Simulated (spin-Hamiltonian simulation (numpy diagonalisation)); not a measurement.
# A spin-3/2 vacancy: spin levels against field

Levels of a spin Hamiltonian for a vacancy with spin 3/2 with the field along z. Spin S = 3/2; g = 2.0037; no zero-field splitting.

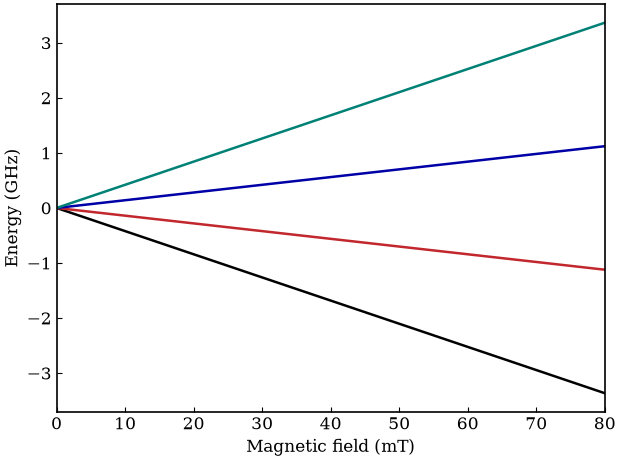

The diagram has 4 levels: 2S + 1 = 4 for the electron spin; the nucleus is left out. At zero field they coincide.

Unless a measurement is named, the values are calculated.
